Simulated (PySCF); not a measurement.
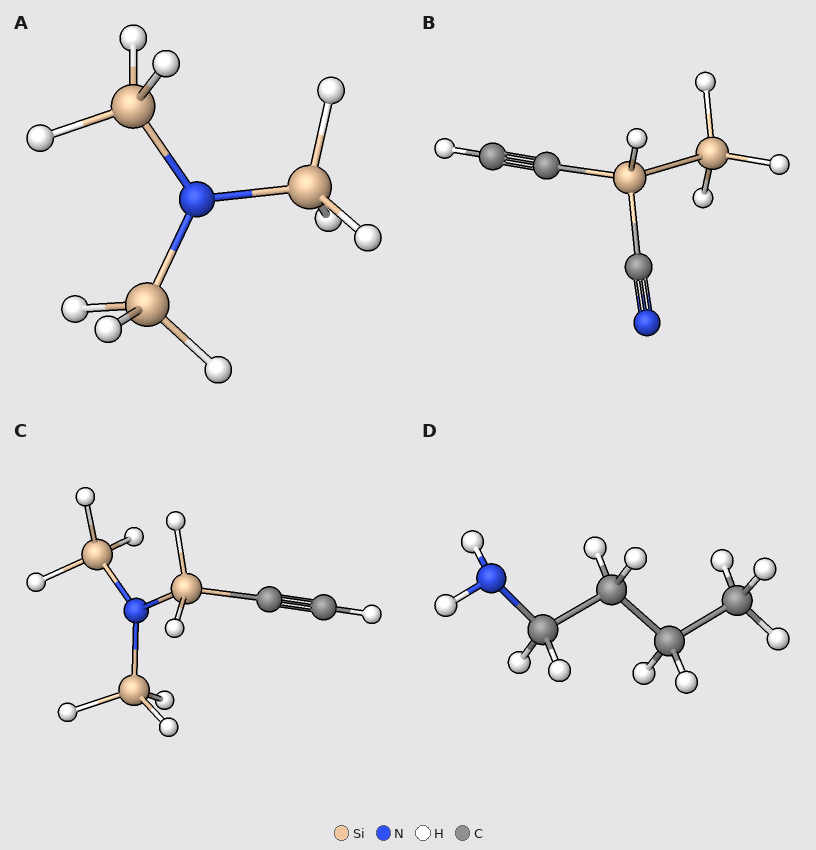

Simulated data, not a measurement (program: PySCF).

```xyz
15
charge 0, multiplicity 1
C     3.1722   -1.1055    0.2806
C     2.3093   -0.2598    0.1316
Si    0.9717    0.9840   -0.0814
N    -0.5925    0.2092   -0.1818
Si   -1.2015   -0.6330    1.2393
Si   -1.4503    0.0399   -1.7052
H     3.9361   -1.8514    0.4131
H     1.0220    1.9067    1.0885
H     1.2112    1.7334   -1.3466
H    -1.1859   -2.1161    1.0512
H    -2.6085   -0.2166    1.5203
H    -0.3230   -0.2749    2.3918
H    -1.1330   -1.2479   -2.3976
H    -2.9184    0.0607   -1.4252
H    -1.0825    1.1705   -2.6063
```

Which panel shows the molecule in this file?

Answer. C. The file holds C2H9NSi3, `C#C[SiH2]N([SiH3])[SiH3]`.

Cost: 4 timed runs behind this (inputs of 11 to 16 atoms) needed 21 to 88 s of wall time each, on one thread (processor not recorded).
